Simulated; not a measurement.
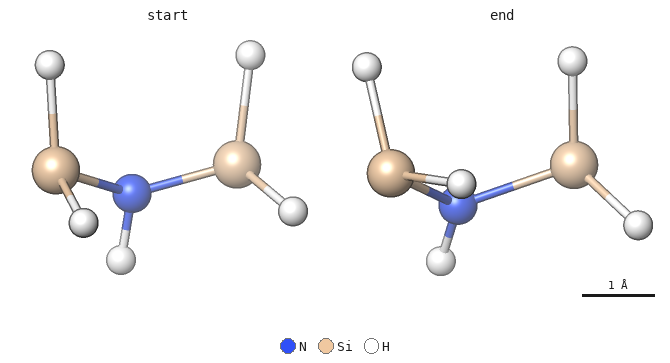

The structure of Si₂NH₅ before (left) and after (right) a relaxation, at one scale.

The picture is a ball-and-stick view, seen at a tilt.

The run was meant to prepare an end point of a later path (inversion) calculation, from a guessed geometry; whether the relaxed structure still is that end point isn't judged here.

Method: RKS BLYP-D4/def2-SVP.

Input
```yaml
crystal:
  periodic: [false, false, false]
  atoms:
    - { symbol: "N", position_ang: [-0.4619, -0.29, -0.6809] }
    - { symbol: Si, position_ang: [-0.3271, 1.3198, -0.4113] }
    - { symbol: Si, position_ang: [0.2948, -1.3887, 0.0411] }
    - { symbol: H, position_ang: [-1.4145, -0.485, -0.789] }
    - { symbol: H, position_ang: [1.0824, 1.7677, -0.5761] }
    - { symbol: H, position_ang: [-0.8432, 1.6606, 0.9385] }
    - { symbol: H, position_ang: [1.8203, -1.1947, -0.0447] }
    - { symbol: H, position_ang: [-0.0585, -1.4468, 1.4665] }
basis:
  gaussian: { orbitals: def2-SVP }
hamiltonian:
  xc: blyp
  dispersion: d4
relax:
  f_tol: 0.015
  max_steps: 40
output:
  orbitals: {}
```

Command:
```bash
dft run input.yaml --threads 1 --pin off --max-ram 2048MiB --backend cpu --events-out ev --progress --plain --runs-dir out
```

### What changed between the two?

Over 20 accepted moves (21 points after the start) the energy falls by 2.100 eV. Largest force component: 6.9 eV/Å at the start, 0.014 eV/Å at the end. The line search rejected the trial step at point 13 of the run, counted from 0. H6 moves most after the best rigid fit: 0.81 Å. Largest moves by element: H 0.81 Å, N 0.25 Å, Si 0.21 Å. Some distances before and after: N1–Si3 1.517 → 1.737 Å, N1–Si2 1.638 → 1.797 Å, Si2–H6 1.485 → 1.527 Å, Si3–H7 1.540 → 1.499 Å. Bond angles that change, for instance: Si2–N1–Si3 126.3° → 105.0°, Si2–N1–H4 107.1° → 124.1°, Si3–N1–H4 113.2° → 124.8°. Among other motions, groups turn about N1–Si2 by about 35°. Cost: 64 s on 1 thread of Intel(R) Xeon(R) Platinum 8375C CPU @ 2.90GHz (Ice Lake) (shared host), peak memory 0.15 GiB.
